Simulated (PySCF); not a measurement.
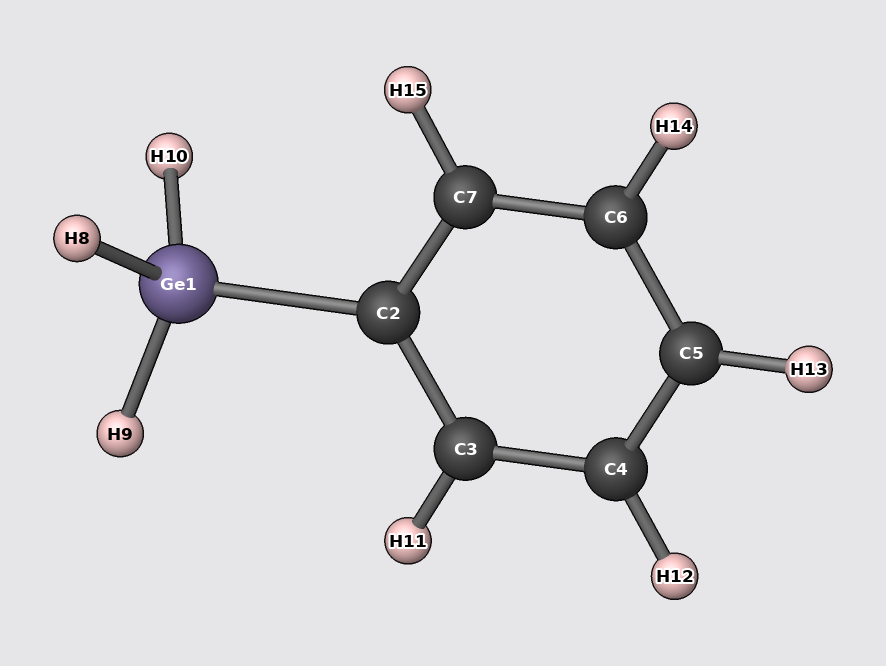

The questions are on isotropic NMR shieldings of the C atoms. The computed structure is the end point of a PBE0-D3(BJ)/def2-SVP optimisation. No frequency run is at hand to confirm it as a minimum. Method: GIAO ωB97X-D/pcSseg-1 NMR shielding, non-relativistic, gas phase (PySCF 2.14.0).

Give the isotropic NMR shieldings of the C atoms atom by atom.

```tsv
atom	σ (ppm)
C2	47.2
C3	41.9
C4	49.6
C5	48.5
C6	49.7
C7	42.6
```

The wB97X-D/pcSseg-1 NMR shielding run behind this (15 atoms in its input) took 43 s of wall time on one thread (processor not recorded).
